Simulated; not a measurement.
# SnO: how the settings move a single-point run

Aim: see which settings change the result for SnO, by how much, and at what cost. The cell is built on a prototype (CsCl type) and needn't be the phase found in nature.

Program: an electronic-structure code. Level of theory: reference: DFT, PBE, plane waves, PAW. These are calculated values, not measurements.

5 further runs of the same task are left out: 5 that didn't finish.

## Step 1: Starting point

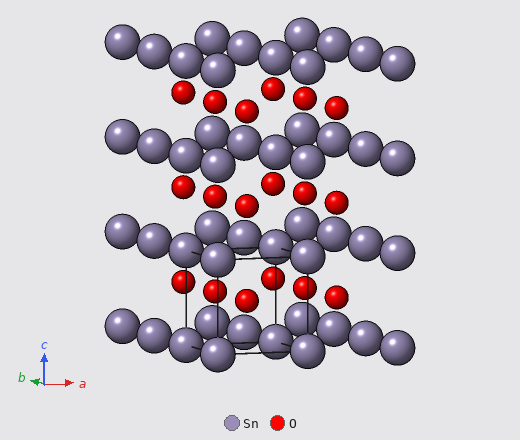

Start, viewed slightly off an axis; tin purple, oxygen red. 2×3×3 cells are drawn. Atoms on the faces are drawn again on the opposite ones.

Structure file:

```
Sn O
1.0
     3.10341    0.00000    0.00000
     0.00000    3.10341    0.00000
     0.00000    0.00000    3.10341
Sn O
1 1
Direct
  0.00000 0.00000 0.00000
  0.50000 0.50000 0.50000
```

## Step 2: The reference run

input.yaml reads:

```yaml
crystal:
  lattice:
    - [3.1034067823, 0.0, 0.0]
    - [0.0, 3.1034067823, 0.0]
    - [0.0, 0.0, 3.1034067823]
  atoms:
    - { symbol: Sn, position: [0.0, 0.0, 0.0] }
    - { symbol: O, position: [0.5, 0.5, 0.5] }
kpoints:
  mp_grid: { grid: [6, 6, 6] }
hamiltonian:
  xc: pbe
scf:
  occupations: { method: fixed }
  n_extra_bands: 4
output:
  forces: true
  stress: true
  eigenvalues: true
```

Command:

```bash
dft run input.yaml --threads 4 --pin off --max-ram 3686MiB --backend cpu --events-out ev --progress --plain --runs-dir out
```

What it wrote (excerpt; [...] marks lines left out):

```text
Warning: RAYON_NUM_THREADS=4 ignored (pool sized by the plan → 4); use --threads N
scf.n_extra_bands = 4 over 10 filled bands (N_el = 20.0): the run solves 14 bands
[...]
Pseudopotentials: kind: paw
Pseudopotential: Sn, paw, valence charge 14, recommended cutoff 420 eV (normal), Sn.paw
Pseudopotential: O, paw, valence charge 6, recommended cutoff 420 eV (normal), O.paw
Functional definition: PBE
[...]
Crystal: 2 atoms, lattice volume = 29.889 Å³
Basis set: ecut = 420 eV, 587 PW (Γ), exchange–correlation on 48×48×48 points (8 copies of the dense FFT grid, shifted against one another)
Bands: 14, of which v1, the nominal top of the filled ones, is band 10 counted from 1 (9 counted from 0)
Symmetry: 48 space group operations
Space group: Pm-3m (ITA 221), of the structure as read, at distance tolerance 3.1e-5 Å
k-points: 20 of 216
[...]
SCF iter   1: F=—  HF=-6590.153523 eV  |F-HF|=—  |Δ(HF+E_count)|=         —  Δρ=6.95e-3  dr2=1.74e-2  ethr=1.77e-3  ⟨swp⟩=4.2  Hψ=1260  notcnv=0  defer=28
[...]
SCF iter   6: F=-6590.149673 eV  HF=-6590.149673 eV  |F-HF|=6.45e-10  |Δ(HF+E_count)|=   2.42e-8  Δρ=3.98e-6  dr2=2.94e-9  ethr=5.00e-10  ⟨swp⟩=6.8  Hψ=1392  notcnv=0
[...]
SCF converged after 6 iterations
Free energy (F): -6590.149673 eV
[...]
E sigma→0 (E₀):  -6590.149673 eV
Fermi energy:    11.496363 eV
[...]
--- Forces (eV/Å), atoms counted from 1 ---
  atom   1  Sn    -0.00000000     0.00000000     0.00000000
  atom   2  O      0.00000000    -0.00000000    -0.00000000
[...]
--- Stress (GPa, compression-positive) ---
        3.260170       0.000000      -0.000000
        0.000000       3.260170       0.000000
        0.000000      -0.000000       3.260170
  P = ⅓ Tr σ = 3.2602 GPa (32.602 kbar)
--- Band table (eV; the first three rows and the last of 20) ---
  k-point 0: bands = ["-10.0284", "-10.0284", "-9.6517", "-9.6517", "-9.6517", "-6.3655", "4.2537", "9.1835", "9.1835", "9.1835", "19.8038", "19.8038", "19.8852", "19.8852"]
[...]
```

Wall time 2 s (4 threads of an x86-64 CPU, shared host); peak memory 0.31 GiB.

## Step 3: The same system, input altered

input.yaml, as its differences from that of step 2:

```diff
@@ -15,2 +15,3 @@
   n_extra_bands: 4
+  max_iter: 79
 output:
@@ -19 +20,4 @@
   eigenvalues: true
+magnetization:
+  spin_polarized: true
+  initial_magnetization: 0.5
```

Command:

```bash
dft run input.yaml --threads 4 --pin off --max-ram 3686MiB --backend cpu --events-out ev --progress --plain --runs-dir out
```

What it wrote:

```text
Error: inconsistent input (scf.occupations.method, magnetization): a σ = 0 step fill (method: fixed, or a smearing width below the step floor) with no hard lock on the total moment puts the same N_el/2 bands in each spin channel, which gives a total moment of zero, but the starting moments sum to +0.5000 μB; make the starting moments (crystal.atoms[].spin / magnetization.per_species / magnetization.initial_magnetization) sum to zero, or set magnetization.spin_locking.lock_magnetization: hard with an even integer magnetization.initial_magnetization, or use a smearing method with a finite width, such as fermi_dirac
```

Run time: 0.14 s. Hardware: 4 threads, shared host; peak memory 0.08 GiB.

## Step 4: Reading the log

The run ended at the input check. The line that matters: «inconsistent input (scf.occupations.method, magnetization): a σ = 0 step fill (method: fixed, or a smearing width below the step floor) with no hard lock on the total moment puts the same N_el/2 bands in each spin channel ...»

Look at the input: magnetization.spin_polarized is true; magnetization.initial_magnetization is 0.5. A step filling can't move electrons between bands or spin channels.

The cure: delete magnetization.spin_polarized and magnetization.initial_magnetization (the default then holds).

## Step 5: Changed: eigensolver.kind dense

input.yaml, as its differences from that of step 2:

```diff
@@ -15,2 +15,3 @@
   n_extra_bands: 4
+  eigensolver: { kind: dense }
 output:
```

Command:

```bash
dft run input.yaml --threads 4 --pin off --max-ram 3686MiB --backend cpu --events-out ev --progress --plain --runs-dir out
```

What it wrote (excerpt; [...] marks lines left out):

```text
Warning: RAYON_NUM_THREADS=4 ignored (pool sized by the plan → 4); use --threads N
scf.n_extra_bands = 4 over 10 filled bands (N_el = 20.0): the run solves 14 bands
[...]
Pseudopotentials: kind: paw
Pseudopotential: Sn, paw, valence charge 14, recommended cutoff 420 eV (normal), Sn.paw
Pseudopotential: O, paw, valence charge 6, recommended cutoff 420 eV (normal), O.paw
Functional definition: PBE
[...]
Crystal: 2 atoms, lattice volume = 29.889 Å³
Basis set: ecut = 420 eV, 587 PW (Γ), exchange–correlation on 48×48×48 points (8 copies of the dense FFT grid, shifted against one another)
Bands: 14, of which v1, the nominal top of the filled ones, is band 10 counted from 1 (9 counted from 0)
Symmetry: 48 space group operations
Space group: Pm-3m (ITA 221), of the structure as read, at distance tolerance 3.1e-5 Å
k-points: 20 of 216
[...]
Eigensolver: Dense (20 Hₖ)
[...]
SCF iter   1: F=—  HF=-6590.152758 eV  |F-HF|=—  |Δ(HF+E_count)|=         —  Δρ=6.81e-3  dr2=1.66e-2  ethr=1.00e-1
[...]
SCF iter   6: F=-6590.149673 eV  HF=-6590.149673 eV  |F-HF|=1.66e-9  |Δ(HF+E_count)|=   7.20e-9  Δρ=3.66e-6  dr2=2.47e-9  ethr=1.43e-10
[...]
SCF converged after 6 iterations
Free energy (F): -6590.149673 eV
[...]
E sigma→0 (E₀):  -6590.149673 eV
Fermi energy:    11.496334 eV
[...]
--- Forces (eV/Å), atoms counted from 1 ---
  atom   1  Sn    -0.00000000    -0.00000000    -0.00000000
  atom   2  O      0.00000000     0.00000000     0.00000000
[...]
--- Stress (GPa, compression-positive) ---
        3.260127       0.000000       0.000000
        0.000000       3.260127       0.000000
        0.000000       0.000000       3.260127
  P = ⅓ Tr σ = 3.2601 GPa (32.601 kbar)
--- Band table (eV; the first three rows and the last of 20) ---
  k-point 0: bands = ["-10.0283", "-10.0283", "-9.6516", "-9.6516", "-9.6516", "-6.3656", "4.2536", "9.1834", "9.1834", "9.1834", "19.8038", "19.8038", "19.8852", "19.8852"]
[...]
```

Wall time 14 s (4 threads of an x86-64 CPU, shared host); peak memory 0.49 GiB.

Energy and cycle count are those of the reference, so the change (solver) left the result and the number of cycles as they were. Cost: 14 s against 2 s.

## Step 6: Variant: occupations.method gaussian, occupations.width 0.5

input.yaml, as its differences from that of step 2:

```diff
@@ -13,3 +13,3 @@
 scf:
-  occupations: { method: fixed }
+  occupations: { method: gaussian, width: 0.5 }
   n_extra_bands: 4
```

Command:

```bash
dft run input.yaml --threads 4 --pin off --max-ram 3686MiB --backend cpu --events-out ev --progress --plain --runs-dir out
```

What it wrote (excerpt; [...] marks lines left out):

```text
Warning: RAYON_NUM_THREADS=4 ignored (pool sized by the plan → 4); use --threads N
scf.n_extra_bands = 4 over 10 filled bands (N_el = 20.0): the run solves 14 bands
[...]
Pseudopotentials: kind: paw
Pseudopotential: Sn, paw, valence charge 14, recommended cutoff 420 eV (normal), Sn.paw
Pseudopotential: O, paw, valence charge 6, recommended cutoff 420 eV (normal), O.paw
Functional definition: PBE
[...]
Crystal: 2 atoms, lattice volume = 29.889 Å³
Basis set: ecut = 420 eV, 587 PW (Γ), exchange–correlation on 48×48×48 points (8 copies of the dense FFT grid, shifted against one another)
Bands: 14, of which v1, the nominal top of the filled ones, is band 10 counted from 1 (9 counted from 0)
Symmetry: 48 space group operations
Space group: Pm-3m (ITA 221), of the structure as read, at distance tolerance 3.1e-5 Å
k-points: 20 of 216
[...]
SCF iter   1: F=—  HF=-6590.167055 eV  |F-HF|=—  |Δ(HF+E_count)|=         —  Δρ=5.15e-3  dr2=9.54e-3  ethr=1.77e-3  ⟨swp⟩=5.1  Hψ=1345  notcnv=0
[...]
SCF iter   6: F=-6590.164116 eV  HF=-6590.164116 eV  |F-HF|=4.17e-8  |Δ(HF+E_count)|=   8.07e-7  Δρ=1.16e-5  dr2=4.72e-8  ethr=5.00e-10  ⟨swp⟩=3.5  Hψ=1239  notcnv=0
[...]
SCF converged after 6 iterations
Free energy (F): -6590.164116 eV
[...]
E sigma→0 (E₀):  -6590.146491 eV
Entropy (-TS):   -0.035251 eV (-17.625 meV/atom)
Fermi energy:    11.866287 eV
[...]
--- Forces (eV/Å), atoms counted from 1 ---
  atom   1  Sn    -0.00000000     0.00000000     0.00000000
  atom   2  O      0.00000000    -0.00000000    -0.00000000
[...]
--- Stress (GPa, compression-positive) ---
        3.018961      -0.000000       0.000000
       -0.000000       3.018961       0.000000
        0.000000       0.000000       3.018961
  P = ⅓ Tr σ = 3.0190 GPa (30.190 kbar)
--- Band table (eV; the first three rows and the last of 20) ---
  k-point 0: bands = ["-10.0213", "-10.0213", "-9.6452", "-9.6452", "-9.6452", "-6.3947", "4.2490", "9.1545", "9.1545", "9.1545", "19.8020", "19.8020", "19.8803", "19.8803"]
[...]
```

Wall time 1.9 s (4 threads of an x86-64 CPU, shared host); peak memory 0.3 GiB.

Changing the smearing moves the energy by +1.6 meV/atom (σ→0 values), and the gap on the mesh goes from 0.21 to 0.23 eV.

## Step 7: Changing settings: ecutwfc 300

input.yaml, as its differences from that of step 2:

```diff
@@ -19 +19,3 @@
   eigenvalues: true
+basis:
+  ecutwfc: 300
```

Command:

```bash
dft run input.yaml --threads 4 --pin off --max-ram 3686MiB --backend cpu --events-out ev --progress --plain --runs-dir out
```

What it wrote (excerpt; [...] marks lines left out):

```text
Warning: basis.ecutwfc = 300 eV is below the records' recommended 420 eV, and the density's cutoff is lower with it unless basis.ecutrho_ratio is high enough to keep the records' density cutoff: compare with a run at a higher cutoff
Warning: RAYON_NUM_THREADS=4 ignored (pool sized by the plan → 4); use --threads N
scf.n_extra_bands = 4 over 10 filled bands (N_el = 20.0): the run solves 14 bands
[...]
Pseudopotentials: kind: paw
Pseudopotential: Sn, paw, valence charge 14, recommended cutoff 420 eV (normal), Sn.paw
Pseudopotential: O, paw, valence charge 6, recommended cutoff 420 eV (normal), O.paw
Functional definition: PBE
[...]
Crystal: 2 atoms, lattice volume = 29.889 Å³
Basis set: ecut = 300 eV, 365 PW (Γ), exchange–correlation on 36×36×36 points (8 copies of the dense FFT grid, shifted against one another)
Bands: 14, of which v1, the nominal top of the filled ones, is band 10 counted from 1 (9 counted from 0)
Symmetry: 48 space group operations
Space group: Pm-3m (ITA 221), of the structure as read, at distance tolerance 3.1e-5 Å
k-points: 20 of 216
[...]
SCF iter   1: F=—  HF=-6589.690594 eV  |F-HF|=—  |Δ(HF+E_count)|=         —  Δρ=1.27e-2  dr2=9.85e-3  ethr=1.77e-3  ⟨swp⟩=4.0  Hψ=1225  notcnv=0  defer=31
[...]
SCF iter   7: F=-6589.692757 eV  HF=-6589.692757 eV  |F-HF|=2.39e-9  |Δ(HF+E_count)|=   4.31e-8  Δρ=4.21e-6  dr2=2.16e-9  ethr=5.00e-10  ⟨swp⟩=5.9  Hψ=1283  notcnv=0
[...]
SCF converged after 7 iterations
Free energy (F): -6589.692757 eV
[...]
E sigma→0 (E₀):  -6589.692757 eV
Fermi energy:    11.498897 eV
[...]
--- Forces (eV/Å), atoms counted from 1 ---
  atom   1  Sn    -0.00000000     0.00000000    -0.00000000
  atom   2  O      0.00000000    -0.00000000     0.00000000
[...]
--- Stress (GPa, compression-positive) ---
        3.594264       0.000000      -0.000000
        0.000000       3.594264       0.000000
        0.000000       0.000000       3.594264
  P = ⅓ Tr σ = 3.5943 GPa (35.943 kbar)
--- Band table (eV; the first three rows and the last of 20) ---
  k-point 0: bands = ["-10.0486", "-10.0486", "-9.6731", "-9.6731", "-9.6731", "-6.4415", "4.2218", "9.1734", "9.1734", "9.1734", "19.8020", "19.8020", "19.8907", "19.8907"]
[...]
```

Run time: 1.5 s. Hardware: 4 threads of an x86-64 CPU, shared host; peak memory 0.29 GiB.

Changing the cutoff moves the energy by +228.5 meV/atom, and the pressure goes from 3.3 to 3.6 GPa. The lower cutoff gives the higher energy: the smaller basis describes the state less well. The log warns that the cutoff is under what these potentials recommend, so the shift is basis error.

## Step 8: Variant: pseudopotentials.kind nc

input.yaml, as its differences from that of step 2:

```diff
@@ -12,2 +12,3 @@
   xc: pbe
+  pseudopotentials: { kind: nc }
 scf:
```

Command:

```bash
dft run input.yaml --threads 4 --pin off --max-ram 3686MiB --backend cpu --events-out ev --progress --plain --runs-dir out
```

What it wrote (excerpt; [...] marks lines left out):

```text
Warning: RAYON_NUM_THREADS=4 ignored (pool sized by the plan → 4); use --threads N
scf.n_extra_bands = 4 over 10 filled bands (N_el = 20.0): the run solves 14 bands
[...]
Pseudopotentials: kind: nc
Pseudopotential: Sn, nc, valence charge 14, recommended cutoff 979.609905 eV (normal), Sn.nc.paw
Pseudopotential: O, nc, valence charge 6, recommended cutoff 1240 eV (normal), O.nc.paw
Functional definition: PBE
[...]
Crystal: 2 atoms, lattice volume = 29.889 Å³
Basis set: ecut = 1240 eV, 2945 PW (Γ), exchange–correlation on 72×72×72 points (8 copies of the dense FFT grid, shifted against one another)
Bands: 14, of which v1, the nominal top of the filled ones, is band 10 counted from 1 (9 counted from 0)
Symmetry: 48 space group operations
Space group: Pm-3m (ITA 221), of the structure as read, at distance tolerance 3.1e-5 Å
k-points: 20 of 216
[...]
SCF iter   1: F=—  HF=-2670.855693 eV  |F-HF|=—  |Δ(HF+E_count)|=         —  Δρ=5.23e-2  dr2=5.25e-1  ethr=3.10e-3  ⟨swp⟩=6.0  Hψ=1417  notcnv=0  defer=33
[...]
SCF iter   9: F=-2670.709565 eV  HF=-2670.709565 eV  |F-HF|=3.06e-10  |Δ(HF+E_count)|=   5.63e-8  Δρ=2.12e-6  dr2=4.22e-10  ethr=5.00e-10  ⟨swp⟩=14.6  Hψ=2695  notcnv=0
[...]
SCF converged after 9 iterations
Free energy (F): -2670.709565 eV
[...]
E sigma→0 (E₀):  -2670.709565 eV
Fermi energy:    11.639776 eV
[...]
--- Forces (eV/Å), atoms counted from 1 ---
  atom   1  Sn    -0.00000000     0.00000000     0.00000000
  atom   2  O      0.00000000    -0.00000000    -0.00000000
[...]
--- Stress (GPa, compression-positive) ---
        3.293740      -0.000000       0.000000
       -0.000000       3.293740       0.000000
        0.000000       0.000000       3.293740
  P = ⅓ Tr σ = 3.2937 GPa (32.937 kbar)
--- Band table (eV; the first three rows and the last of 20) ---
  k-point 0: bands = ["-9.8942", "-9.8942", "-9.5170", "-9.5170", "-9.5170", "-6.2114", "4.4016", "9.3266", "9.3266", "9.3266", "19.9415", "19.9415", "20.0297", "20.0297"]
[...]
```

It took 3.6 s on 4 threads of an x86-64 CPU, shared host; peak memory 0.35 GiB.

A change of potentials puts the total energy on another scale; pressure, gap, moments and forces, where computed, barely move. The two sets of potentials agree on what can be compared. Cost: 9 SCF cycles against 6, 3.6 s against 2 s.

## Step 9: Comparison

```
                                                  run     ending        energy change  pressure (GPa)  gap (eV)  force (eV/Å)  cycles    time
                                            reference  converged                    0             3.3      0.21          0.00       6     2 s
    1: spin_polarized true, initial_magnetization 0.5    refused                    -               -         -             -       -  0.14 s
                            2: eigensolver.kind dense  converged         0.0 meV/atom             3.3      0.21          0.00       6    14 s
3: occupations.method gaussian, occupations.width 0.5  converged  +1.6 meV/atom (σ→0)             3.0      0.23          0.00       6   1.9 s
                                       4: ecutwfc 300  converged      +228.5 meV/atom             3.6      0.21          0.00       7   1.5 s
                          5: pseudopotentials.kind nc  converged       not comparable             3.3      0.20          0.00       9   3.6 s
```

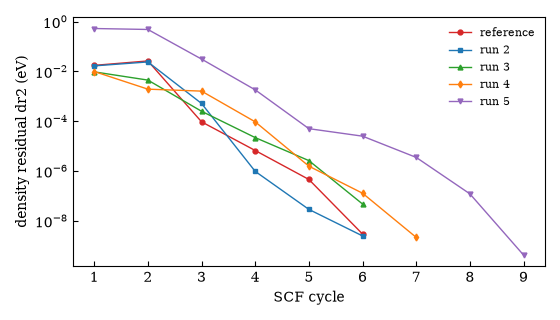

Residual by cycle in the longest SCF loop of each run; runs are numbered as in the table.

What this shows: Run 4 ran under the cutoff that the potentials recommend, as the log warns, so basis error is mixed into its values. Of the variants the dearest is «eigensolver.kind dense» (14 s), the cheapest «ecutwfc 300» (1.5 s), on a shared host. 1 of the 5 altered inputs did not end normally.
